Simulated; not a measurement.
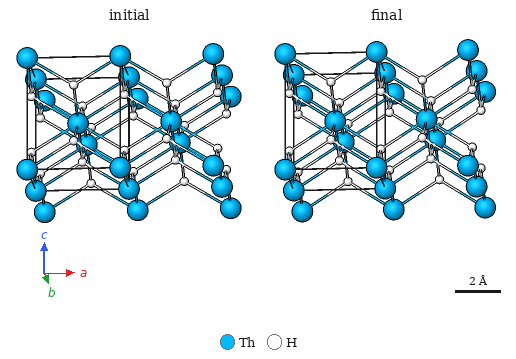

The structure of a crystal of ThH2 (built on the ThH2 type) (coarse preliminary run) before (left) and after (right) a relaxation, at one scale.

The picture is a ball-and-stick view of the conventional cell (2 times the calculation's cell), repeated 2 × 2 × 1 with one cell outlined, seen from a free direction. Lengths and directions refer to the drawn axes.

The calculation used DFT LDA, scalar-relativistic, plane waves, PAW. Settings: plane-wave cutoff 420 eV; k-point mesh 6 × 6 × 6; occupations gaussian; smearing width 0.05 eV; no spin polarisation; cell relaxed at fixed volume; force threshold 0.04 eV/Å; at most 40 steps.

Question: Summarise the run.

Answer: After 2 accepted moves (3 points after the start) the energy has fallen by 4.0 meV per atom. All forces vanish by symmetry, so only the cell relaxes. Pressure: −12.26 GPa at the start and −11.88 GPa at the end. The SCF was repeated once at an unchanged geometry on a basis and grid sized afresh for the cell, which shifted the energy by 0.1 meV per atom at most. The atoms keep their places relative to the cell (all moves are under 0.005 Å). The drawn cell changes at constant volume: a = b 4.207 → 4.132 Å (−1.8 %), c 5.161 → 5.348 Å (+3.6 %). Among the contacts that change: H–Th 2.467 → 2.461 Å. Among the angles between lasting bonds that change: Th–H–Th 116.9° → 114.2°. The space group stays I4/mmm (No. 139).

Time and hardware: the LDA fixed-volume relaxation behind this (3 atoms in its input) took 3.1 s of wall time on 4 threads (processor not recorded). The command was `dft run input.yaml --threads 4 --pin off --max-ram 4096MiB --backend cpu --events-out ev --progress --plain --runs-dir out`. The program was a development build.
